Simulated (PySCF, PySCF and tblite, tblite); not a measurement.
# C3H7N: a path driven as pyramidal inversion, and NMR exchange

How fast is pyramidal inversion in C3H7N (`CN1CC1`), and when do the exchanging lines merge?

Programs: PySCF 2.14.0 with density-fitted response routines of our own, and tblite 0.8.0. All values are computed, except where a source is named. Atoms count from 0 throughout.

## 1. The starting structure

11 atoms, charge 0, multiplicity 1; geometry from: force field or distance geometry start.

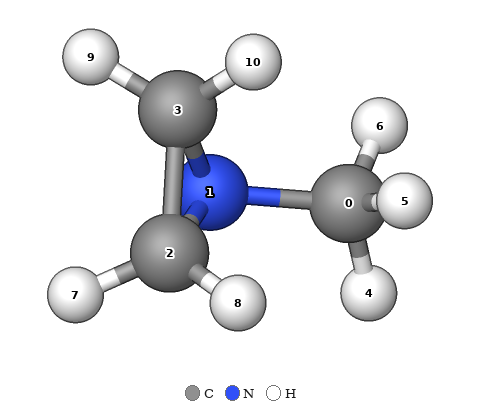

The starting geometry (carbon grey, nitrogen blue, hydrogen white), atoms numbered.

## 2. GFN2-xTB relaxation, start minimum

Job settings and geometry (Å):

```
{"job": {"xc": "GFN2-xTB", "basis": "xTB", "kind": "relax"}, "charge": 0, "multiplicity": 1}
C      1.228400    -0.468200    -0.121000
N     -0.118200     0.043600    -0.446500
C     -1.122900    -0.380000     0.523600
C     -0.597500     1.041600     0.504800
H      1.346800    -1.463100    -0.549000
H      1.426300    -0.541100     0.951000
H      1.975800     0.194200    -0.568200
H     -2.114200    -0.542000     0.114800
H     -0.843600    -1.040100     1.331300
H     -1.228600     1.812600     0.103500
H      0.053200     1.345200     1.316900
```

The run is started by

```console
> OMP_NUM_THREADS=1 python ens_run.py task.json out
```

The driver reads the study from task.json and runs its stages one after another.

The program printed:

```text
step      E/eV     max force
  0    -350.38349    1.474
  1    -350.43330    0.579
  2    -350.44233    0.208
  3    -350.44656    0.134
  4    -350.44886    0.151
  5    -350.45171    0.178
  6    -350.45463    0.159
  7    -350.45673    0.136
  8    -350.45824    0.142
  9    -350.45956    0.117
 10    -350.46088    0.119
 11    -350.46210    0.112
 12    -350.46300    0.079
 13    -350.46358    0.064
 14    -350.46395    0.053
 15    -350.46420    0.036
 16    -350.46435    0.033
 17    -350.46443    0.025
 18    -350.46449    0.023
 19    -350.46452    0.018
 20    -350.46454    0.012
 21    -350.46456    0.013
 22    -350.46457    0.011
 23    -350.46459    0.009
 24    -350.46459    0.005
 25    -350.46460    0.004
 26    -350.46460    0.004
 27    -350.46460    0.004
 28    -350.46460    0.004
 29    -350.46460    0.002
```

Relaxing gained 0.081 eV and moved the atoms by 0.05 Å on average (rms).

## 3. Relaxed scan, inversion

Job settings and geometry (Å):

```
{"job": {"xc": "GFN2-xTB", "basis": "xTB", "coordinate": [["t", [3, 0, 2, 1], 0.3333333333333333], ["t", [0, 2, 3, 1], 0.3333333333333333], ["t", [2, 3, 0, 1], 0.3333333333333333]], "kind": "drive"}, "charge": 0, "multiplicity": 1}
C      1.239304    -0.471405    -0.131793
N     -0.088510     0.030013    -0.377918
C     -1.135434    -0.358778     0.530679
C     -0.611700     1.024145     0.522489
H      1.329747    -1.456216    -0.590354
H      1.481123    -0.555555     0.937997
H      1.957578     0.200354    -0.602083
H     -2.091896    -0.571836     0.074476
H     -0.885324    -0.993265     1.375605
H     -1.188778     1.812653     0.060386
H     -0.000685     1.342563     1.361719
```

The program printed:

```text
point  coordinate     E/eV
  0     40.200     -350.31132
  1     27.100     -350.01065
  2     13.500     -349.82106
  3      0.200     -349.75312
  4    -13.200     -349.78948
  5    -26.900     -349.95119
  6    -40.000     -350.23323
  7    -49.100     -350.37218
```

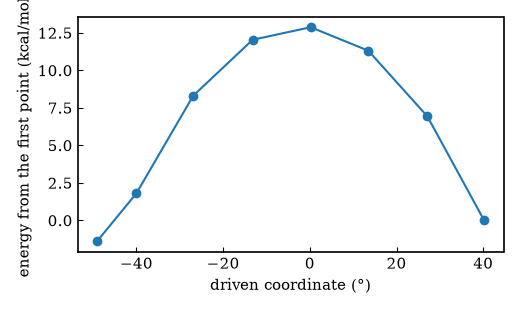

Energy along the scan.

## 4. Nudged elastic band, leg 1

The job, as its differences from that of step 3:

```diff
@@ -1,2 +1,2 @@
-{"job": {"xc": "GFN2-xTB", "basis": "xTB", "coordinate": [["t", [3, 0, 2, 1], 0.3333333333333333], ["t", [0, 2, 3, 1], 0.3333333333333333], ["t", [2, 3, 0, 1], 0.3333333333333333]], "kind": "drive"}, "charge": 0, "multiplicity": 1}
+{"job": {"xc": "GFN2-xTB", "basis": "xTB", "kind": "neb"}, "charge": 0, "multiplicity": 1}
 C      1.239304    -0.471405    -0.131793
```

The program printed:

```text
image   E - E0 / eV
  0       0.0000
  1       0.2398
  2       0.7118
  3       0.3359
  4       0.0920
  5       0.0451
  6       0.0000
```

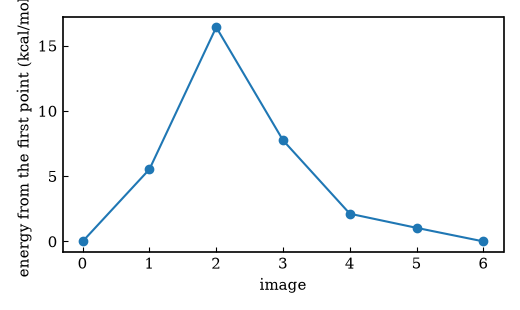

Energy along the band.

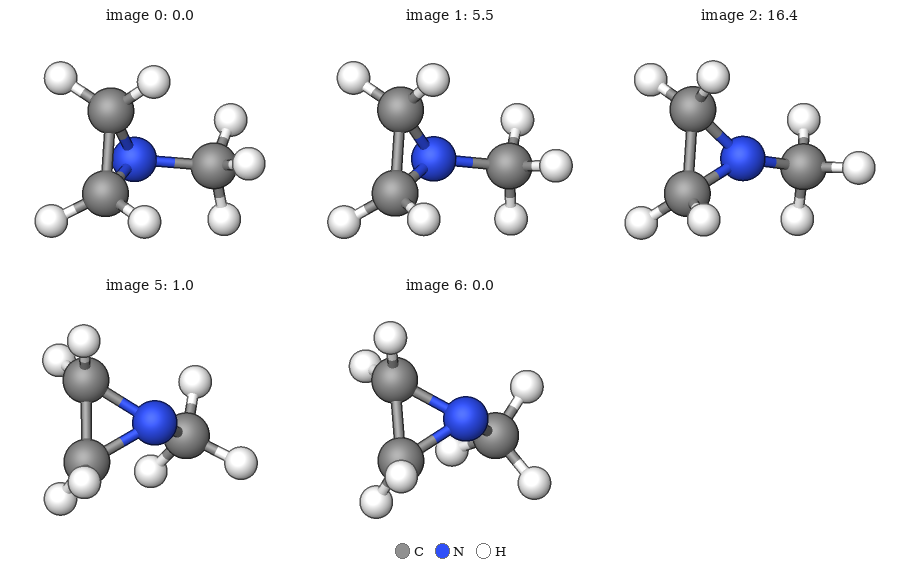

Images along the band, with energies in kcal/mol.

## 5. Saddle search, leg 1

Job settings and geometry (Å):

```
{"job": {"xc": "GFN2-xTB", "basis": "xTB", "kind": "saddle"}, "charge": 0, "multiplicity": 1}
C      1.369520    -0.521736    -0.475777
N      0.125065    -0.049245    -0.004400
C     -1.197637    -0.347526     0.334262
C     -0.664380     1.055999     0.324733
H      1.220625    -1.415141    -1.087810
H      2.063208    -0.780319     0.343540
H      1.845905     0.243894    -1.093750
H     -1.892803    -0.652913    -0.449114
H     -1.394994    -0.824640     1.295038
H     -0.985373     1.736375    -0.465257
H     -0.489138     1.555252     1.278535
```

The program printed:

```text
step      E/eV     max force
  0    -349.75281   0.0989
  1    -349.75211   0.0017
  2    -349.62647   1.5151
  3    -349.74687   0.3900
  4    -349.75306   0.0811
  5    -349.75331   0.0051
  6    -349.75332   0.0057
  7    -349.75335   0.0338
  8    -349.75345   0.0243
  9    -349.75338   0.0061
 10    -349.75344   0.0075
 11    -349.75349   0.0085
 12    -349.75353   0.0085
 13    -349.75357   0.0042
 14    -349.75359   0.0135
 15    -349.75360   0.0042
lowest wavenumbers (cm-1): -398.0 57.1 308.0 769.3 830.3 988.8
```

Point group Cs; 1 imaginary mode, 398i cm⁻¹, carried by N1, C0. Steps downhill from it reached both ends.

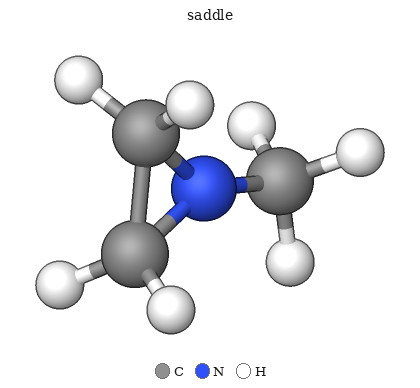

The saddle point.

## 6. DFT refinement, start: B3LYP-D3(BJ)/def2-SVP

Job settings and geometry (Å):

```
{"job": {"xc": "B3LYP", "basis": "def2-SVP", "kind": "refine"}, "charge": 0, "multiplicity": 1}
C      1.239304    -0.471405    -0.131793
N     -0.088510     0.030013    -0.377918
C     -1.135434    -0.358778     0.530679
C     -0.611700     1.024145     0.522489
H      1.329747    -1.456216    -0.590354
H      1.481123    -0.555555     0.937997
H      1.957578     0.200354    -0.602083
H     -2.091896    -0.571836     0.074476
H     -0.885324    -0.993265     1.375605
H     -1.188778     1.812653     0.060386
H     -0.000685     1.342563     1.361719
```

The program printed:

```text
step      E/eV     max force
  0     -4710.66207   0.5595
  1     -4710.69656   0.1300
  2     -4710.69696   0.0075
```

Run time: 10 s. Hardware: 1 thread of Arm Neoverse V2, shared host; peak memory 0.48 GiB.

Gain 0.035 eV; displacement 0.02 Å root mean square.

DFT refinement, saddle of leg 1: B3LYP-D3(BJ)/def2-SVP:

Job settings and geometry (Å):

```
{"job": {"xc": "B3LYP", "basis": "def2-SVP", "kind": "refine"}, "charge": 0, "multiplicity": 1}
C      1.369928    -0.516565    -0.480949
N      0.114105    -0.047707    -0.039853
C     -1.215322    -0.337920     0.278842
C     -0.647259     1.048797     0.377196
H      1.288993    -1.585921    -0.676070
H      2.155659    -0.363813     0.274769
H      1.689347    -0.021187    -1.410193
H     -1.914105    -0.562262    -0.528161
H     -1.429976    -0.883149     1.198902
H     -0.949025     1.792298    -0.361390
H     -0.464891     1.471619     1.365778
```

The program printed:

```text
step      E/eV     max force
  0     -4710.01031   0.5830
  1     -4710.05034   0.1819
  2     -4710.05100   0.0412
  3     -4710.05111   0.0095
```

Wall time 15 s (1 thread of Arm Neoverse V2, shared host); peak memory 0.48 GiB.

The energy fell by 0.041 eV, and the atoms moved 0.03 Å (root mean square).

## 7. Shieldings, start: PBE0/pcSseg-2

Job settings and geometry (Å):

```
{"job": {"kind": "nmr", "xc": "PBE0", "basis": "pcSseg-2", "pop": false}, "charge": 0, "multiplicity": 1}
C      1.237199    -0.470713    -0.137549
N     -0.096447     0.033050    -0.393450
C     -1.146370    -0.361899     0.524096
C     -0.617909     1.033843     0.515735
H      1.348368    -1.469002    -0.590055
H      1.480100    -0.555568     0.945158
H      1.980145     0.197628    -0.601251
H     -2.120373    -0.597272     0.079990
H     -0.872451    -0.989994     1.383588
H     -1.193550     1.850569     0.065274
H      0.006714     1.332028     1.369667
```

The program printed:

```text
coarse grid: 8664 points
cycle   1  E = -173.0623166338  dE =  3.777e-01  |g| = 2.725e-01  |ddm| = 2.066e+00
cycle   2  E = -173.0610910597  dE =  1.226e-03  |g| = 2.913e-01  |ddm| = 5.129e-01
cycle   3  E = -173.0819980074  dE = -2.091e-02  |g| = 6.679e-02  |ddm| = 2.666e-01
cycle   4  E = -173.0827367107  dE = -7.387e-04  |g| = 2.403e-02  |ddm| = 4.119e-02
cycle   5  E = -173.0828488402  dE = -1.121e-04  |g| = 5.297e-03  |ddm| = 1.474e-02
cycle   6  E = -173.0828544406  dE = -5.600e-06  |g| = 1.034e-03  |ddm| = 3.529e-03
final grid: 82224 points
cycle   7  E = -173.0866669058  dE = -7.509e-05  |g| = 7.328e-03  |ddm| = 3.503e-02
cycle   8  E = -173.0866618207  dE =  5.085e-06  |g| = 8.662e-03  |ddm| = 1.129e-02
cycle   9  E = -173.0866803968  dE = -1.858e-05  |g| = 9.440e-04  |ddm| = 6.286e-03
cycle  10  E = -173.0866805555  dE = -1.587e-07  |g| = 3.297e-04  |ddm| = 6.529e-04
cycle  11  E = -173.0866805765  dE = -2.097e-08  |g| = 5.450e-05  |ddm| = 1.910e-04
cycle  12  E = -173.0866805770  dE = -5.424e-10  |g| = 1.937e-05  |ddm| = 4.181e-05
converged SCF energy = -173.0866805770

GIAO shielding tensors (ppm)
atom      isotropic    diamagn.    paramagn.     s11        s22        s33       span
  0 C      133.917     241.315    -107.397     95.714    121.826    184.212     88.497
  1 N      242.172     315.600     -73.429    152.615    270.936    302.964    150.348
  2 C      154.628     249.400     -94.772    100.590    167.394    195.900     95.309
  3 C      154.611     249.396     -94.785    100.573    167.387    195.873     95.300
  4 H       28.397      29.337      -0.941     24.358     25.632     35.200     10.842
  5 H       30.303      30.736      -0.433     26.789     27.296     36.823     10.034
  6 H       28.396      29.338      -0.942     24.356     25.632     35.200     10.843
  7 H       29.645      29.868      -0.223     23.729     26.135     39.071     15.342
  8 H       30.473      31.127      -0.654     25.458     28.527     37.433     11.975
  9 H       29.644      29.869      -0.225     23.728     26.134     39.070     15.342
 10 H       30.472      31.128      -0.656     25.457     28.526     37.432     11.974
```

Run time: 20 s. Hardware: 1 thread of Arm Neoverse V2, shared host; peak memory 0.99 GiB.

This run: HOMO -6.76 eV, LUMO 0.80 eV; dipole 1.16 D.

## 8. Shieldings, saddle of leg 1: PBE0/pcSseg-2

Job settings and geometry (Å):

```
{"job": {"kind": "nmr", "xc": "PBE0", "basis": "pcSseg-2", "pop": false}, "charge": 0, "multiplicity": 1}
C      1.372939    -0.513604    -0.482418
N      0.108493    -0.044196    -0.041345
C     -1.217023    -0.353305     0.268841
C     -0.635420     1.058497     0.382374
H      1.310552    -1.600253    -0.649728
H      2.180311    -0.341613     0.259196
H      1.699923    -0.052514    -1.437744
H     -1.939530    -0.554165    -0.543596
H     -1.450986    -0.895519     1.203579
H     -0.960200     1.816618    -0.353991
H     -0.471605     1.474243     1.393703
```

The program printed:

```text
coarse grid: 8664 points
cycle   1  E = -173.0366115514  dE =  4.709e-01  |g| = 2.644e-01  |ddm| = 2.122e+00
cycle   2  E = -173.0267289558  dE =  9.883e-03  |g| = 3.477e-01  |ddm| = 5.554e-01
cycle   3  E = -173.0554027089  dE = -2.867e-02  |g| = 4.707e-02  |ddm| = 3.233e-01
cycle   4  E = -173.0557233756  dE = -3.207e-04  |g| = 2.343e-02  |ddm| = 3.478e-02
cycle   5  E = -173.0558365567  dE = -1.132e-04  |g| = 2.498e-03  |ddm| = 1.345e-02
cycle   6  E = -173.0558374680  dE = -9.113e-07  |g| = 1.186e-03  |ddm| = 1.932e-03
final grid: 82224 points
cycle   7  E = -173.0593753564  dE = -6.422e-05  |g| = 7.003e-03  |ddm| = 3.427e-02
cycle   8  E = -173.0593688679  dE =  6.488e-06  |g| = 8.788e-03  |ddm| = 1.233e-02
cycle   9  E = -173.0593874886  dE = -1.862e-05  |g| = 1.086e-03  |ddm| = 7.120e-03
cycle  10  E = -173.0593877108  dE = -2.222e-07  |g| = 2.314e-04  |ddm| = 6.985e-04
cycle  11  E = -173.0593877203  dE = -9.503e-09  |g| = 6.462e-05  |ddm| = 1.464e-04
cycle  12  E = -173.0593877212  dE = -8.937e-10  |g| = 1.627e-05  |ddm| = 4.690e-05
converged SCF energy = -173.0593877212

GIAO shielding tensors (ppm)
atom      isotropic    diamagn.    paramagn.     s11        s22        s33       span
  0 C      149.125     239.643     -90.518    123.856    136.383    187.136     63.280
  1 N      254.777     327.175     -72.398    154.154    228.295    381.881    227.727
  2 C      160.977     247.115     -86.137    115.633    158.677    208.622     92.990
  3 C      160.631     247.306     -86.675    115.277    158.460    208.156     92.878
  4 H       28.067      28.885      -0.818     23.638     26.321     34.242     10.604
  5 H       28.057      28.743      -0.686     23.076     25.851     35.244     12.169
  6 H       28.053      28.731      -0.678     23.062     25.809     35.289     12.227
  7 H       29.244      29.710      -0.467     23.113     26.484     38.134     15.021
  8 H       29.243      29.722      -0.479     23.111     26.501     38.117     15.006
  9 H       29.307      29.701      -0.394     23.199     26.560     38.163     14.964
 10 H       29.308      29.713      -0.405     23.198     26.580     38.147     14.949
```

Run time: 23 s. Hardware: 1 thread of Arm Neoverse V2, shared host; peak memory 1 GiB.

Key values: HOMO -5.71 eV, LUMO 0.72 eV; dipole 0.30 D.

The fields below are evaluated on a grid from the run's orbitals.

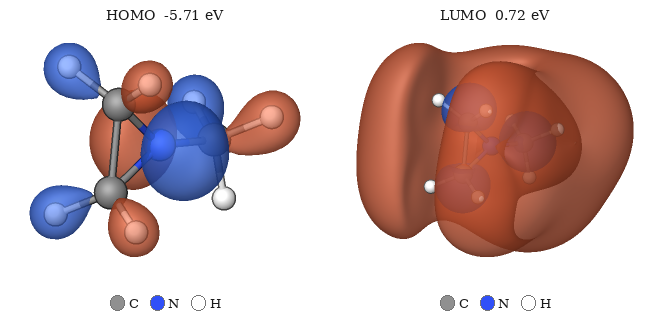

PBE0/pcSseg-2 orbitals near the gap, drawn at the value that encloses 70 % of each; the two colours are the two signs.

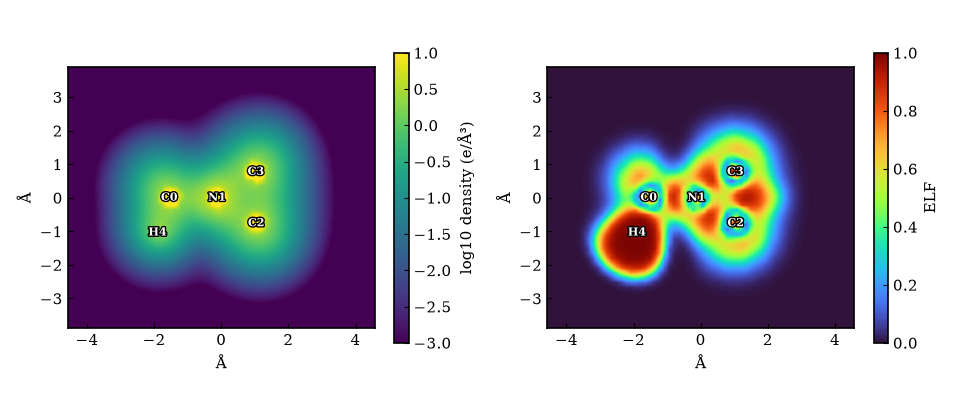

Density (left) and ELF (right) in a plane through or near 5 of the atoms.

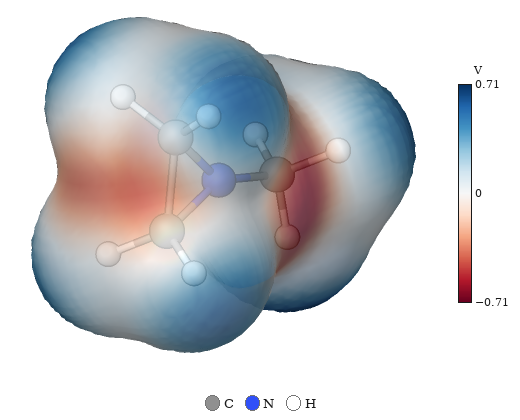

The potential that a unit positive charge feels on the 0.002 e/bohr³ surface, from -0.56 V near N1 to 0.71 V near H4.

## 9. The path in numbers

Job settings and geometry (Å):

```
{"job": {"smiles": "CN1CC1", "charge": 0, "mult": 1, "motion": "inversion", "what": "nitrogen in a small ring", "atoms": [1], "drives": [{"terms": [["t", [3, 0, 2, 1], 0.3333333333333333], ["t", [0, 2, 3, 1], 0.3333333333333333], ["t", [2, 3, 0, 1], 0.3333333333333333]], "neg": true, "n": 8}], "study": "path", "level": {"kind": "nmr", "xc": "PBE0", "basis": "pcSseg-2"}, "fields": [700, 800, 900], "first": 5, "seed": 789, "refine": {"xc": "B3LYP", "basis": "def2-SVP"}, "kind": "path"}, "charge": 0, "multiplicity": 1}
C      1.239304    -0.471405    -0.131793
N     -0.088510     0.030013    -0.377918
C     -1.135434    -0.358778     0.530679
C     -0.611700     1.024145     0.522489
H      1.329747    -1.456216    -0.590354
H      1.481123    -0.555555     0.937997
H      1.957578     0.200354    -0.602083
H     -2.091896    -0.571836     0.074476
H     -0.885324    -0.993265     1.375605
H     -1.188778     1.812653     0.060386
H     -0.000685     1.342563     1.361719
```

The program printed:

```text
stationary points (kcal/mol above the start)
  n  kind          group   xTB      DFT    lowest mode
  0  minimum      Cs       0.00     0.00     196.1
  1  saddle       Cs      16.40    17.30    -398.0
  2  minimum      Cs       0.00     0.00     196.7

GFN2-xTB energies: T/K, barrier G, reaction G (kcal/mol), k forward, k back (1/s)
 150.00    14.91     0.00   1.19e-09   1.19e-09
 200.00    14.87     0.00   0.000473   0.000475
 250.00    14.84     0.00        1.1        1.1
 298.15    14.84     0.00        165        165
 350.00    14.85     0.00   7.73e+03   7.76e+03
 400.00    14.89     0.00   1.23e+05   1.23e+05
 500.00    15.00     0.00   5.81e+06   5.82e+06

B3LYP-D3(BJ)/def2-SVP energies: T/K, barrier G, reaction G (kcal/mol), k forward, k back (1/s)
 150.00    13.41     0.00   1.84e-07   1.84e-07
 200.00    13.36     0.00     0.0207     0.0208
 250.00    13.34     0.00       22.6       22.7
 298.15    13.34     0.00   2.08e+03   2.08e+03
 350.00    13.35     0.00   6.71e+04   6.72e+04
 400.00    13.38     0.00   8.12e+05   8.14e+05
 500.00    13.49     0.00   2.64e+07   2.64e+07

PBE0/pcSseg-2 + D3(BJ) energies: T/K, barrier G, reaction G (kcal/mol), k forward, k back (1/s)
 150.00    15.81     0.00   5.69e-11   5.71e-11
 200.00    15.77     0.00   4.84e-05   4.86e-05
 250.00    15.75     0.00      0.177      0.178
 298.15    15.75     0.00       35.6       35.7
 350.00    15.76     0.00    2.1e+03   2.11e+03
 400.00    15.79     0.00   3.92e+04   3.93e+04
 500.00    15.90     0.00   2.33e+06   2.34e+06
```

Barriers by level (kcal/mol; entropies in cal/(mol K)). Zero-point and thermal terms come from xTB in every row. ΔG‡ leaves symmetry out; the rate counts equivalent paths (a factor of 2); effective ΔG‡, where given, is the barrier that would give that rate by Eyring's equation alone:

```tsv
level	ΔE‡	with zero-point	ΔH‡	ΔS‡	ΔG‡ (298 K)	ΔE of reaction	k at 298 K (1/s)	effective ΔG‡
GFN2-xTB	16.40	15.07	15.06	0.7	14.84	0.00	1.6e+02	14.43
B3LYP-D3(BJ)/def2-SVP	14.89	13.57	13.56	0.7	13.34	0.00	2.1e+03	12.93
PBE0/pcSseg-2 + D3(BJ)	17.30	15.97	15.97	0.7	15.75	0.00	36	15.34
```

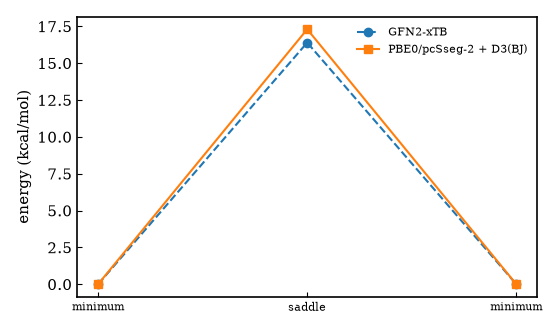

Stationary points at both levels.

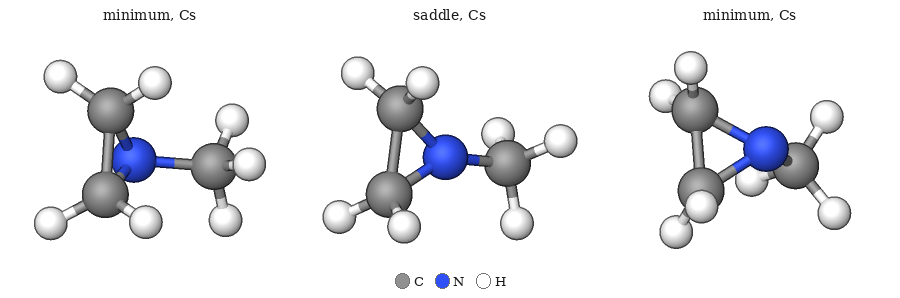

The stationary points in order.

Sites that the driver pairs across this motion, and where their lines would merge (no couplings; faster rotations or exchange between molecules can average them sooner):

```tsv
nucleus	sites: shielding (ppm)	proton frequency (MHz)	spread (Hz)	coalescence (K)	lines at 298 K
$^{1}$H	H7, H9: 29.64; H8, H10: 30.47	700	579	343	2
$^{1}$H	H7, H9: 29.64; H8, H10: 30.47	800	662	345	2
$^{1}$H	H7, H9: 29.64; H8, H10: 30.47	900	745	346	2
```

## 10. Outcome

```
                        quantity                               value
barrier (PBE0/pcSseg-2 + D3(BJ))  ΔE‡ 17.3, ΔG‡(298 K) 15.8 kcal/mol
              barrier (GFN2-xTB)                   ΔE‡ 16.4 kcal/mol
                   rate at 298 K                              36 s⁻¹
                 end of the path   the start, renumbered or mirrored
       coalescence of $^{1}$H H7                    346 K at 900 MHz
```

In words: DFT puts the top 17.3 kcal/mol above the start (xTB: 16.4); the rate from the DFT barrier is 36 s⁻¹ at 298 K. An error of 1.4 kcal/mol changes that rate tenfold. The $^{1}$H lines of H7 and its partners, 745 Hz apart at 900 MHz, merge at 346 K, so by this path alone the exchange at 298 K is slow for them; other paths were not followed.
